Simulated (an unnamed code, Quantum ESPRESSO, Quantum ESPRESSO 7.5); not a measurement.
**1 layers of NaF(001) between Nb(100) leads: ballistic transmission**

Aim: the zero-bias transmission with pwcond for this junction: 1 layers of NaF(001) between Nb(100) leads.

Method: plane-wave DFT, PBE, GBRV ultrasoft pseudopotentials (cross-check by the unnamed code with PAW datasets), in Quantum ESPRESSO 7.5.

## (1) Set-up

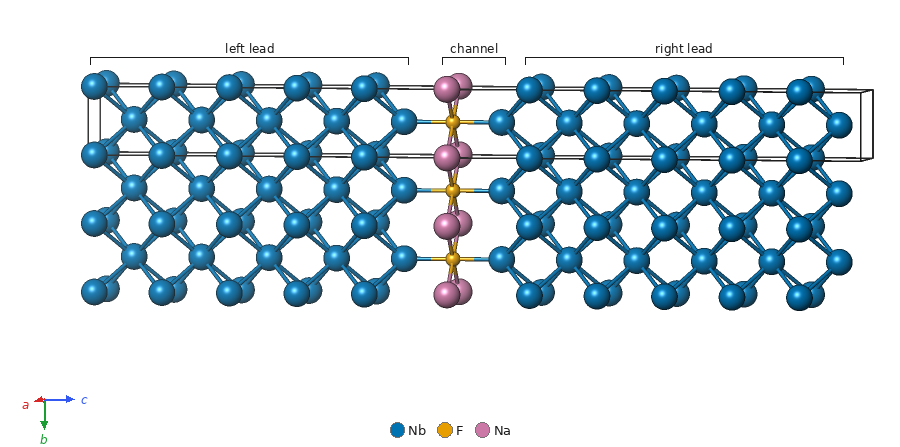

Start, viewed from the side, with the c axis across the page; niobium blue, fluorine orange, sodium pink. 1×3×1 cells are drawn. Some periodic images of atoms are drawn too.

The cell holds 23 atoms: 21 Nb, 1 F and 1 Na. Its edges and angles: a = 3.320 Å, b = 3.320 Å, c = 38.000 Å, α = 90.0°, β = 90.0°, γ = 90.0°. It derives from NaF. Regions: left lead, 10 atoms (10 Nb); channel, 3 atoms (1 F, 1 Na and 1 Nb); right lead, 10 atoms (10 Nb). The structure is stacked along c, and the current runs across the ab planes.

This run has no spin polarisation although its electron count is odd. A spin-polarised state was not tried and may lie lower.

## (2) SCF with pw.x

One periodic cell holds a stretch of lead, the junction and more lead; the atoms stay as built.

scf.in reads:

```
&control
  prefix = 'scf'
  outdir = './out'
  pseudo_dir = './pseudo'
  calculation = 'scf'
  tprnfor = .true.
/
&system
  ibrav = 0
  nat = 23
  ntyp = 3
  ecutwfc = 40
  ecutrho = 200
  occupations = 'smearing'
  smearing = 'mv'
  degauss = 0.01
/
&electrons
  conv_thr = 1e-07
  mixing_beta = 0.25
  electron_maxstep = 120
  mixing_mode = 'local-TF'
/
ATOMIC_SPECIES
  Nb  92.9064  nb_pbe_v1.uspp.F.UPF
  F   18.9984  f_pbe_v1.4.uspp.F.UPF
  Na  22.9898  na_pbe_v1.5.uspp.F.UPF
CELL_PARAMETERS angstrom
  3.32000000000000 0.00000000000000 0.00000000000000
  0.00000000000000 3.32000000000000 0.00000000000000
  0.00000000000000 0.00000000000000 37.99999999999999
ATOMIC_POSITIONS crystal
  Nb  0.000000000000 0.000000000000 0.000000000000
  Nb  0.500000000000 0.500000000000 0.043684210526
  Nb  0.000000000000 0.000000000000 0.087368421053
  Nb  0.500000000000 0.500000000000 0.131052631579
  Nb  0.000000000000 0.000000000000 0.174736842105
  Nb  0.500000000000 0.500000000000 0.218421052632
  Nb  0.000000000000 0.000000000000 0.262105263158
  Nb  0.500000000000 0.500000000000 0.305789473684
  Nb  0.000000000000 0.000000000000 0.349473684211
  Nb  0.500000000000 0.500000000000 0.393157894737
  F   0.500000000000 0.500000000000 0.456315789474
  Na  0.000000000000 0.000000000000 0.456315789474
  Nb  0.500000000000 0.500000000000 0.519473684211
  Nb  0.000000000000 0.000000000000 0.563157894737
  Nb  0.500000000000 0.500000000000 0.606842105263
  Nb  0.000000000000 0.000000000000 0.650526315789
  Nb  0.500000000000 0.500000000000 0.694210526316
  Nb  0.000000000000 0.000000000000 0.737894736842
  Nb  0.500000000000 0.500000000000 0.781578947368
  Nb  0.000000000000 0.000000000000 0.825263157895
  Nb  0.500000000000 0.500000000000 0.868947368421
  Nb  0.000000000000 0.000000000000 0.912631578947
  Nb  0.500000000000 0.500000000000 0.956315789474
K_POINTS automatic
  7 7 1 0 0 0
```

Launch:

```console
OMP_NUM_THREADS=1 mpirun -n 4 pw.x -nk 2 -in scf.in > scf.out
```

What it wrote:

```text
Program PWSCF v.7.5 starts
[citation notice left out]

     Parallel version (MPI & OpenMP), running on       4 processor cores
     Number of MPI processes:                 4
     Threads/MPI process:                     1

     MPI processes distributed on     1 nodes
[...]
Current dimensions of program PWSCF are:
     Max number of different atomic species (ntypx) = 10
     Max number of k-points (npk) =  40000
     Max angular momentum in pseudopotentials (lmaxx) =  4
     Message from routine setup:
     using ibrav=0 with symmetry is DISCOURAGED, use correct ibrav instead

     K-points division:     npool     =       2
     R & G space division:  proc/nbgrp/npool/nimage =       2
     Subspace diagonalization in iterative solution of the eigenvalue problem:
     a serial algorithm will be used

     Parallelization info
     --------------------
     sticks:   dense  smooth     PW     G-vecs:    dense   smooth      PW
     Min         310     248     72                67386    48328    7888
     Max         311     249     73                67421    48353    7911
     Sum         621     497    145               134807    96681   15799

     Using Slab Decomposition

     bravais-lattice index     =            0
     lattice parameter (alat)  =       6.2739  a.u.
     unit-cell volume          =    2826.5480 (a.u.)^3
     number of atoms/cell      =           23
     number of atomic types    =            3
     number of electrons       =       289.00
     number of Kohn-Sham states=          174
     kinetic-energy cutoff     =      40.0000  Ry
     charge density cutoff     =     200.0000  Ry
     scf convergence threshold =      1.0E-07
     mixing beta               =       0.2500
     number of iterations used =            8  local-TF  mixing
     Exchange-correlation=  SLA  PW   PBX  PBC
                           (   1   4   3   4   0   0   0)

     celldm(1)=   6.273891  celldm(2)=   0.000000  celldm(3)=   0.000000
     celldm(4)=   0.000000  celldm(5)=   0.000000  celldm(6)=   0.000000

     crystal axes: (cart. coord. in units of alat)
               a(1) = (   1.000000   0.000000   0.000000 )
               a(2) = (   0.000000   1.000000   0.000000 )
               a(3) = (   0.000000   0.000000  11.445783 )

     reciprocal axes: (cart. coord. in units 2 pi/alat)
               b(1) = (  1.000000  0.000000  0.000000 )
               b(2) = (  0.000000  1.000000  0.000000 )
               b(3) = (  0.000000  0.000000  0.087368 )

     PseudoPot. # 1 for Nb read from file:
     ./pseudo/nb_pbe_v1.uspp.F.UPF
     Pseudo is Ultrasoft + core correction, Zval = 13.0
     Generated by new atomic code, or converted to UPF format
     Using radial grid of  887 points,  6 beta functions with:
                l(1) =   0
                l(2) =   0
                l(3) =   1
                l(4) =   1
                l(5) =   2
                l(6) =   2
     Q(r) pseudized with  6 coefficients,  rinner =    1.000   1.000   1.000
                                                       1.000   1.000

     PseudoPot. # 2 for F  read from file:
     ./pseudo/f_pbe_v1.4.uspp.F.UPF
     Pseudo is Ultrasoft, Zval =  7.0
     Generated by new atomic code, or converted to UPF format
     Using radial grid of  799 points,  4 beta functions with:
                l(1) =   0
                l(2) =   0
                l(3) =   1
                l(4) =   1
     Q(r) pseudized with  8 coefficients,  rinner =    0.950   0.950   0.950

     PseudoPot. # 3 for Na read from file:
     ./pseudo/na_pbe_v1.5.uspp.F.UPF
     Pseudo is Ultrasoft, Zval =  9.0
     Generated by new atomic code, or converted to UPF format
     Using radial grid of  819 points,  5 beta functions with:
                l(1) =   0
                l(2) =   0
                l(3) =   1
                l(4) =   1
                l(5) =   2
     Q(r) pseudized with  8 coefficients,  rinner =    1.250   1.250   1.250
                                                       1.250   1.250

     atomic species   valence    mass     pseudopotential
     Nb               13.00    92.90640     Nb( 1.00)
     F                 7.00    18.99840     F ( 1.00)
     Na                9.00    22.98980     Na( 1.00)

      8 Sym. Ops. (no inversion) found

   Cartesian axes

     site n.     atom                  positions (alat units)
         1        Nb     tau(   1) = (   0.0000000   0.0000000   0.0000000  )
         2        Nb     tau(   2) = (   0.5000000   0.5000000   0.5000000  )
         3        Nb     tau(   3) = (   0.0000000   0.0000000   1.0000000  )
         4        Nb     tau(   4) = (   0.5000000   0.5000000   1.5000000  )
         5        Nb     tau(   5) = (   0.0000000   0.0000000   2.0000000  )
         6        Nb     tau(   6) = (   0.5000000   0.5000000   2.5000000  )
         7        Nb     tau(   7) = (   0.0000000   0.0000000   3.0000000  )
         8        Nb     tau(   8) = (   0.5000000   0.5000000   3.5000000  )
         9        Nb     tau(   9) = (   0.0000000   0.0000000   4.0000000  )
        10        Nb     tau(  10) = (   0.5000000   0.5000000   4.5000000  )
        11        F      tau(  11) = (   0.5000000   0.5000000   5.2228916  )
        12        Na     tau(  12) = (   0.0000000   0.0000000   5.2228916  )
        13        Nb     tau(  13) = (   0.5000000   0.5000000   5.9457831  )
        14        Nb     tau(  14) = (   0.0000000   0.0000000   6.4457831  )
        15        Nb     tau(  15) = (   0.5000000   0.5000000   6.9457831  )
        16        Nb     tau(  16) = (   0.0000000   0.0000000   7.4457831  )
        17        Nb     tau(  17) = (   0.5000000   0.5000000   7.9457831  )
        18        Nb     tau(  18) = (   0.0000000   0.0000000   8.4457831  )
        19        Nb     tau(  19) = (   0.5000000   0.5000000   8.9457831  )
        20        Nb     tau(  20) = (   0.0000000   0.0000000   9.4457831  )
        21        Nb     tau(  21) = (   0.5000000   0.5000000   9.9457831  )
        22        Nb     tau(  22) = (   0.0000000   0.0000000  10.4457831  )
        23        Nb     tau(  23) = (   0.5000000   0.5000000  10.9457831  )

     number of k points=    10  Marzari-Vanderbilt smearing, width (Ry)=  0.0100
                       cart. coord. in units 2pi/alat
        k(    1) = (   0.0000000   0.0000000   0.0000000), wk =   0.0408163
        k(    2) = (   0.0000000   0.1428571   0.0000000), wk =   0.1632653
        k(    3) = (   0.0000000   0.2857143   0.0000000), wk =   0.1632653
        k(    4) = (   0.0000000   0.4285714   0.0000000), wk =   0.1632653
[...]
18.6962  18.7785  18.8440  18.9420  18.9948  19.0433

          k = 0.0000 0.4286 0.0000 ( 12142 PWs)   bands (ev):

   -38.4876 -38.4874 -37.7310 -37.7310 -37.6151 -37.6147 -37.6134 -37.6029
   -37.5954 -37.5830 -37.5707 -37.5615 -37.5540 -37.5455 -37.5392 -37.5336
   -37.5322 -37.5253 -37.5251 -37.5110 -37.5110 -36.0353 -14.7914 -14.7682
   -14.7526 -14.7524 -14.4038 -14.4036 -14.3886 -14.3881 -14.3545 -14.3518
   -14.3130 -14.3062 -14.2576 -14.2451 -14.1891 -14.1759 -14.1046 -14.0882
   -14.0152 -14.0006 -13.9349 -13.9156 -13.8610 -13.8048 -13.7430 -13.7090
   -13.7090 -13.6546 -13.6436 -13.6414 -13.6290 -13.6155 -13.6102 -13.6058
   -13.5907 -13.5704 -13.5694 -13.5518 -13.5354 -13.5189 -13.5101 -13.5040
   -13.4914 -13.4803 -13.4677 -13.4635 -13.4635 -13.4499 -13.4499 -13.4192
   -13.4095 -13.3516 -13.3506 -13.2908 -13.2897 -13.2334 -13.2304 -13.1891
   -13.1865 -13.1543 -13.1524 -13.1395 -13.1389  -9.2354  -7.9543  -7.9475
    -7.7192   8.7790   8.8887   9.7837  13.0137  13.0158  13.0616  13.0746
    13.1451  13.1620  13.2480  13.2778  13.3982  13.4253  13.5378  13.5408
    13.5739  13.5826  13.6760  13.8650  13.9818  14.1524  14.2711  14.3796
    14.3914  14.9056  14.9413  15.0720  15.0720  15.0858  15.1470  15.1503
    15.2692  15.2703  15.3376  15.4426  15.4512  15.6776  15.6905  15.6911
    15.7942  15.9150  15.9764  15.9842  16.1285  16.1751  16.2149  16.2712
    16.3025  16.3165  16.5011  16.5308  16.6526  16.6695  16.8203  16.8770
    16.9964  17.0533  17.2040  17.2146  17.2684  17.4088  17.5309  17.5529
    17.6336  17.7862  17.8428  17.9800  17.9827  18.0111  18.1007  18.1245
    18.2555  18.2912  18.3158  18.3435  18.5463  18.5573  18.5943  18.8000
    18.8053  18.8467  19.0326  19.0945  19.1154  19.2859

          k = 0.1429 0.1429 0.0000 ( 12105 PWs)   bands (ev):

   -38.5046 -38.5044 -37.7809 -37.7808 -37.7354 -37.7189 -37.7023 -37.6798
   -37.6607 -37.6400 -37.6140 -37.5869 -37.5609 -37.5344 -37.5099 -37.4876
   -37.4661 -37.4438 -37.4314 -37.4180 -37.4165 -36.0376 -14.7390 -14.7124
   -14.5328 -14.5326 -14.5280 -14.5276 -14.1352 -14.1333 -14.1162 -14.1078
   -14.0928 -14.0797 -14.0779 -14.0580 -14.0528 -14.0392 -14.0342 -14.0003
   -13.9999 -13.9928 -13.9544 -13.9435 -13.9311 -13.8924 -13.8631 -13.8373
   -13.8253 -13.7872 -13.7859 -13.7572 -13.7263 -13.7129 -13.6857 -13.6548
   -13.6460 -13.6115 -13.5824 -13.5815 -13.5383 -13.5194 -13.5128 -13.4659
   -13.4559 -13.4526 -13.4036 -13.4008 -13.3973 -13.3593 -13.3354 -13.3190
   -13.2785 -13.2773 -13.2435 -13.2203 -13.2141 -13.2003 -13.1847 -13.1794
   -13.1760 -13.1719 -13.1711 -13.1423 -13.1288  -9.0966  -7.9787  -7.9525
    -7.8676   8.6745   9.5473   9.6846  11.5307  11.6457  11.7826  12.0349
    12.2656  12.6267  12.8672  13.2354  13.4453  13.4750  13.5647  13.6249
    13.6698  13.7067  13.7369  13.7692  13.8448  13.9312  13.9624  13.9960
    14.1640  14.1784  14.2142  14.3738  14.4040  14.4111  14.5639  14.5654
    14.5945  14.8269  15.0685  15.2979  15.5135  15.6999  15.8632  16.0040
    16.0462  16.0878  16.1219  16.1313  16.1693  16.2107  16.2337  16.2500
    16.3510  16.3571  16.4056  16.4445  16.4948  16.4979  16.5235  16.6094
    16.6440  16.6531  16.6941  16.7273  16.7652  16.8917  17.0710  17.1369
    17.4591  17.6588  17.8618  17.9983  18.2096  18.3081  18.4137  18.4296
    18.4659  18.5156  18.5495  18.6291  18.6702  18.7261  18.9433  18.9456
    19.0135  19.0265  19.1712  19.2537  19.2588  19.3290

          k = 0.1429 0.2857 0.0000 ( 12088 PWs)   bands (ev):

   -38.4933 -38.4932 -37.7518 -37.7518 -37.6808 -37.6675 -37.6565 -37.6426
   -37.6320 -37.6166 -37.5958 -37.5756 -37.5569 -37.5377 -37.5204 -37.5050
   -37.4905 -37.4744 -37.4679 -37.4562 -37.4559 -36.0360 -14.7516 -14.7267
   -14.6523 -14.6521 -14.4992 -14.4980 -14.2384 -14.2371 -14.2169 -14.2083
   -14.1941 -14.1749 -14.1600 -14.1417 -14.1259 -14.1240 -14.1176 -14.0688
   -14.0271 -13.9891 -13.9415 -13.9040 -13.8941 -13.8751 -13.8729 -13.8526
   -13.8323 -13.8033 -13.7944 -13.7448 -13.7348 -13.7144 -13.6840 -13.6835
   -13.6639 -13.6384 -13.6192 -13.5871 -13.5574 -13.5389 -13.4976 -13.4927
   -13.4482 -13.4406 -13.4027 -13.3930 -13.3633 -13.3514 -13.3293 -13.3168
   -13.3060 -13.3044 -13.2925 -13.2655 -13.2423 -13.2240 -13.2094 -13.1971
   -13.1887 -13.1849 -13.1841 -13.1765 -13.1760  -9.1493  -7.9790  -7.9490
    -7.8036   8.7488   9.2130   9.6537  12.4811  12.5776  12.6926  12.8817
    13.0537  13.2683  13.3944  13.5347  13.6128  13.7215  13.7951  13.9123
    13.9697  13.9956  14.0498  14.1278  14.1532  14.2468  14.2496  14.3242
    14.3376  14.4050  14.4247  14.4591  14.6313  14.8919  15.1749  15.2931
    15.3540  15.3715  15.3740  15.3903  15.4447  15.4774  15.4977  15.5541
    15.6676  15.6858  15.7909  15.8756  15.9178  15.9345  16.0097  16.0136
    16.0728  16.0784  16.1187  16.1695  16.1842  16.1912  16.2275  16.2816
    16.3657  16.4034  16.4150  16.4860  16.5338  16.5489  16.6247  16.7778
    16.8120  17.0704  17.3642  17.6361  17.9767  18.4681  18.6266  18.6746
    18.7507  18.8256  18.8724  18.9496  19.0256  19.0632  19.0859  19.1008
    19.1721  19.1797  19.2434  19.2463  19.3022  19.3337

[...]
the Fermi energy is    16.5846 ev

!    total energy              =   -2620.55195642 Ry
     estimated scf accuracy    <       0.00000007 Ry
     smearing contrib. (-TS)   =       0.00293593 Ry
     internal energy E=F+TS    =   -2620.55489235 Ry

     The total energy is F=E-TS. E is the sum of the following terms:
     one-electron contribution =    -673.89135247 Ry
     hartree contribution      =     481.35711458 Ry
     xc contribution           =    -410.49964920 Ry
     ewald contribution        =   -2017.52100526 Ry

     convergence has been achieved in  18 iterations

     Forces acting on atoms (cartesian axes, Ry/au):

     atom    1 type  1   force =     0.00000000    0.00000000    0.00111491
     atom    2 type  1   force =     0.00000000    0.00000000   -0.00008045
     atom    3 type  1   force =     0.00000000    0.00000000   -0.00169631
     atom    4 type  1   force =     0.00000000    0.00000000   -0.00156490
     atom    5 type  1   force =     0.00000000    0.00000000    0.00192401
     atom    6 type  1   force =     0.00000000    0.00000000    0.00126830
     atom    7 type  1   force =     0.00000000    0.00000000   -0.00960057
     atom    8 type  1   force =     0.00000000    0.00000000    0.01528202
     atom    9 type  1   force =     0.00000000    0.00000000    0.03638166
     atom   10 type  1   force =     0.00000000    0.00000000   -0.05542930
     atom   11 type  2   force =     0.00000000    0.00000000   -0.00000945
     atom   12 type  3   force =     0.00000000    0.00000000    0.00001044
     atom   13 type  1   force =     0.00000000    0.00000000    0.05516211
     atom   14 type  1   force =     0.00000000    0.00000000   -0.03651347
     atom   15 type  1   force =     0.00000000    0.00000000   -0.01524085
     atom   16 type  1   force =     0.00000000    0.00000000    0.00981823
     atom   17 type  1   force =     0.00000000    0.00000000   -0.00105631
     atom   18 type  1   force =     0.00000000    0.00000000   -0.00187828
     atom   19 type  1   force =     0.00000000    0.00000000    0.00142178
     atom   20 type  1   force =     0.00000000    0.00000000    0.00150383
     atom   21 type  1   force =     0.00000000    0.00000000    0.00003207
     atom   22 type  1   force =     0.00000000    0.00000000   -0.00096794
     atom   23 type  1   force =     0.00000000    0.00000000    0.00011847

     Total force =     0.097202     Total SCF correction =     0.001093

[...]
=------------------------------------------------------------------------------=
   JOB DONE.
=------------------------------------------------------------------------------=
```

The job ended after 5.3 min (4 MPI ranks of Arm Neoverse V1, shared host; peak memory 1.3 GiB; 21 min of CPU time).

Numbers from this step:

```
free energy  : -35654.4257 eV
Fermi energy : 16.58 eV
```

The program's own clock; routines nest. Time by routine:

```
     routine  wall time (s)  calls
       PWSCF          320.3      1
   electrons          305.5      1
     c_bands          266.5     18
     cegterg          257.8     90
       h_psi          124.5    310
        fftw          62.42  83434
    vloc_psi          55.85    310
      calbec          52.78    420
h_psi:calbec          33.85    310
       s_psi          33.49    310
  add_vuspsi          33.46    310
    sum_band          33.28     18
     cdiaghg          13.86    305
    init_run          10.38      1
```

The run needed 18 iterations to bring the estimated error under 1e-07 Ry; the largest force on any atom, held or free, is 1.43 eV/Å.

(Continued in part 2 of 4.)

[Logs are printed without paths, hosts, clocks, repeated set-up lines and the standing remarks that a program may print on its own settings, such as how far it seeks lower states.]

[Hosts, paths, dates, database ids (printed as entryN), source tags and the programs' standing remarks are cut or masked in the printed files.]

[Maps of the electrostatic potential energy from the unnamed code leave out the sawtooth potential of an applied field or a dipole correction, so their vacuum need not be flat; planar profiles and work functions include it.]
